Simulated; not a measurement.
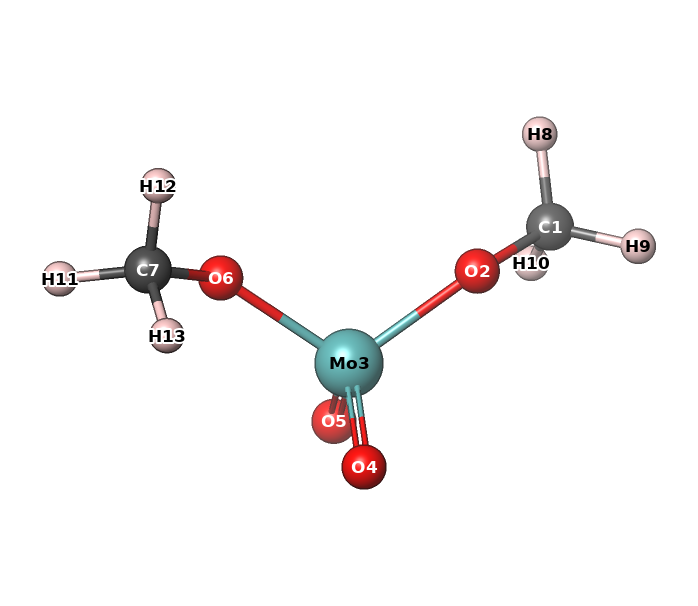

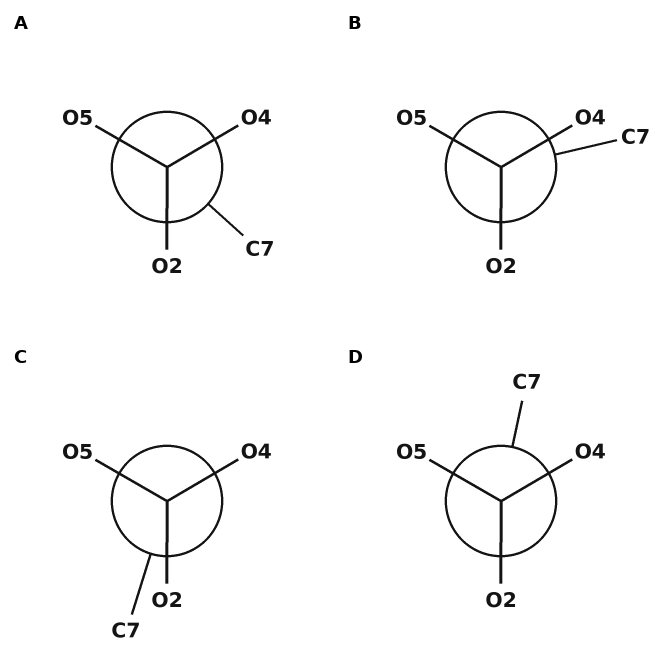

Distant atoms are faded towards the background colour. Bonds that would overlap in a projection are set slightly apart. The species is neutral and a spin singlet. The computed structure is the end point of a PBE0-D4/def2-TZVP optimisation.

Q: Which Newman projection shows the view along Mo3–O6, with Mo3 in front?

A: B. The torsion angle O2–Mo3–O6–C7 is −108°, anticlinal.

The PBE0-D4/def2-TZVP relaxation behind this (13 atoms in its input) needed 33 s of wall time on one NVIDIA H100 GPU, with 2 threads of AMD EPYC 7R13. The host and GPU were shared, and the program was a development build.
